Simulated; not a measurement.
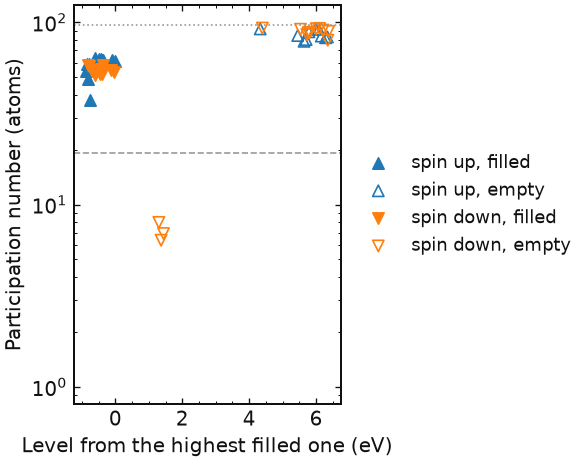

Describe the figure.

Levels near the gap of a 96-atom cell against the number of atoms over which each spreads (dotted: all atoms; dashed: a fifth of them). Host GaN with Ag on a site of Ga. System: Ga₄₇N₄₈Ag (defect cell), 96 atoms in the cell, cell charge +1 e. DFT, HSE06, PAW, plane waves, one k point, (0.25, 0.25, 0.25), 420 eV cutoff, Fermi-Dirac smearing of 0.01 eV.

3 of the 48 levels shown spread over less than a fifth of the cell: 1.30 eV (spin down, empty, over about 8 atoms, mostly N), 1.37 eV (spin down, empty, over about 6 atoms, mostly N) and 1.44 eV (spin down, empty, over about 7 atoms, mostly N). The lowest empty level lies 1.30 eV above the highest filled one. The cell's moment is 3.0 μB.

One k point in a finite cell, so levels carry errors of tenths of an eV.

Run time: a run of the HSE06 single point behind this (96 atoms in its input) needed 74 s of wall time on one NVIDIA GB200 GPU, with 8 threads of Arm Neoverse V2. The host was shared with other jobs. The program was a development build.
